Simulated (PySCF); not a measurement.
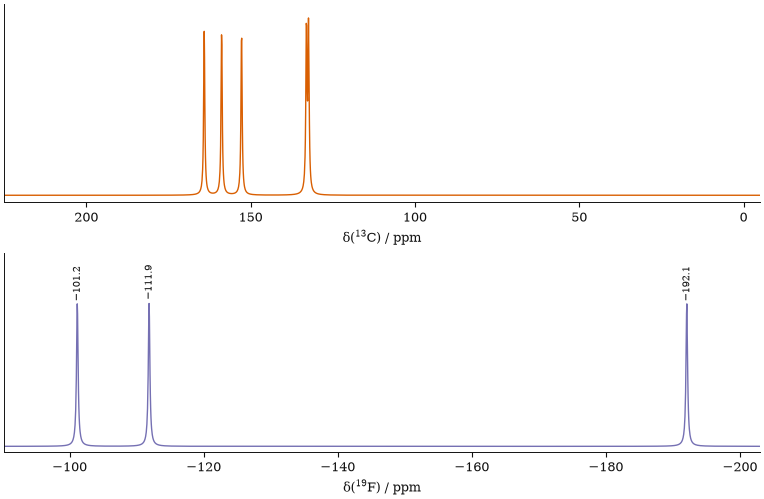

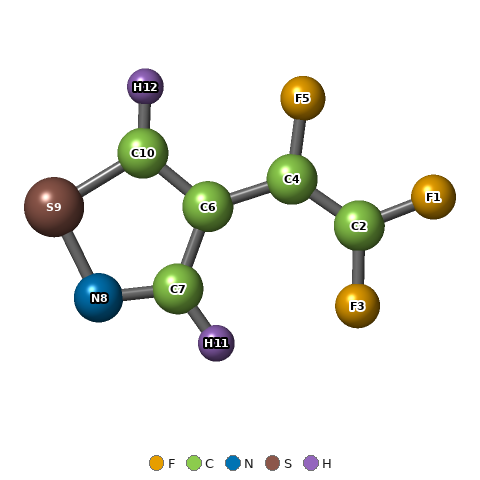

Spectrum and numbered structure of C₅H₂F₃NS, SMILES FC(F)=C(F)c1cnsc1. GIAO shifts, PBE0/pcSseg-1 (IEF-PCM chloroform) with PySCF 2.14.0, at a PBE0-D3(BJ)/def2-SVP geometry (no frequency check), against TMS for ¹³C and CFCl₃ for ¹⁹F computed at the same level (¹⁹F: this reference is a hard case for the method, so all values can be off together by tens of ppm, and differences between signals are safer). fully decoupled, line heights follow the number of nuclei, widths are arbitrary (no quadrupolar broadening); values of one conformer, averaged over methyl-type rotors and exact or near symmetry; other conformers aren't averaged in.

Question: Assign the ¹³C signals to the numbered atoms.

Answer:
```
δ (ppm)  nuclei  atoms
  164.1       1     C2
  158.8       1     C7
  152.8       1    C10
  133.0       1     C4
  132.4       1     C6
```

The order of signals that lie close, as those under 2 ppm apart, is within the error of the method.

Question: Which ¹⁹F nuclei are the least shielded, and which the most?

Answer: Least shielded: F1 at −101.2 ppm. Most shielded: F5 at −192.1 ppm.

Cost: the PBE0/pcSseg-1 NMR shielding run behind this (12 atoms in its input) took 49 s of wall time on one thread of Arm Neoverse N1, with a peak memory of 0.93 GiB. The host was shared with other jobs.
